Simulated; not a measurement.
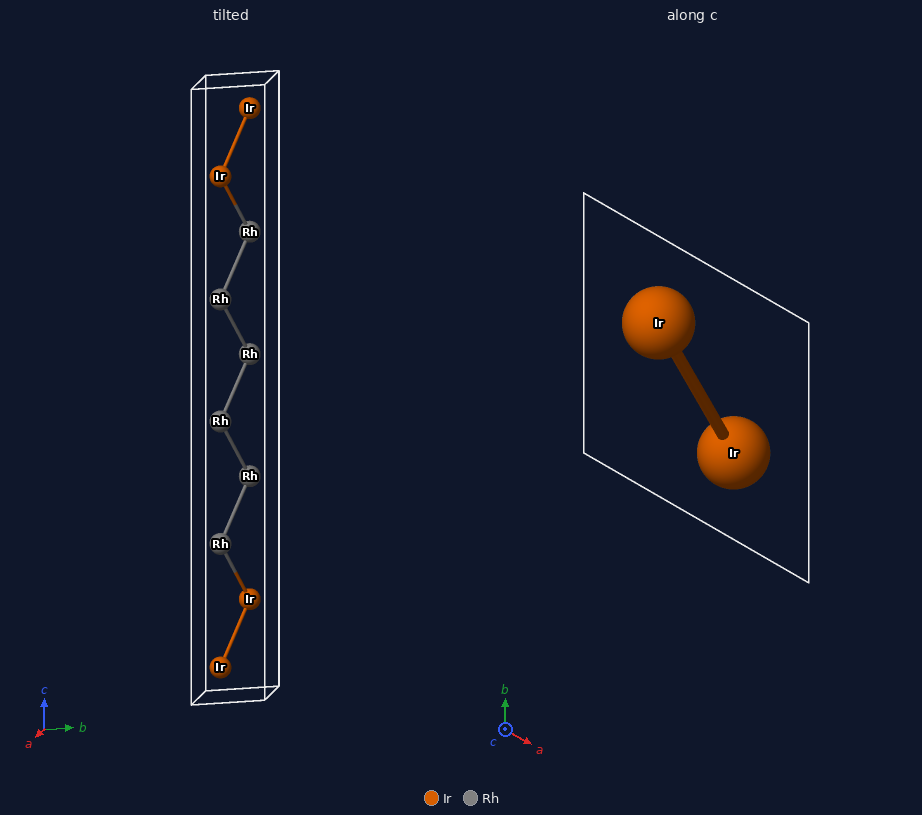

Ball-and-stick drawing of the structure, looking slightly off an axis and along the c axis. The conventional unit cell is drawn as a box.

Ir₂Rh₃, space group P-3m1 (No. 164), a = 2.736 Å, b = 2.736 Å, c = 22.046 Å, α = 90.00°, β = 90.00°, γ = 120.00°. Starting structure: a structure type filled with these elements by a generator (whether the compound takes this form wasn't checked). Earlier steps of the study may have refined or changed the cell and positions. A calculation with the program used it as input.

This one geometry was computed with an electronic-structure code (DFT, plane waves, PAW) at three levels of theory: PBE, r2SCAN and LDA.

> Which level gives the highest pressure at this volume, and what does that say about its equilibrium volume?

Highest: PBE (0.0 GPa), which points to the largest equilibrium volume. Lowest, with the smallest volume: LDA (-16.4 GPa). Levels within 0.5 GPa of each other can't be told apart.

> How does the band gap change with the level of theory?

All levels give a metal.

> Collect the results in a table.

| level | cutoff (eV) | k-mesh of the run's cell | gap (eV) | pressure (GPa) |
| --- | --- | --- | --- | --- |
| PBE | 420 | 18×18×2 | metal | 0.0 |
| r2SCAN | 500 | 18×18×2 | metal | -6.7 |
| LDA | 420 | 18×18×2 | metal | -16.4 |

Gaps are taken on the k-mesh, the band path or extra points of each run.

Wall times with 10 atoms in the input: PBE single point, 90 s; LDA single point, 94 s; r2SCAN single point, 2.7 min. They ran on 4 threads of Arm Neoverse V1. Launch command: `dft run input.yaml --threads 4 --pin off --max-ram 8192MiB --backend cpu --events-out ev --progress --plain --runs-dir out`. Each time covers all that its run computed. The hosts were shared, so the times are rough. The program was a development build.
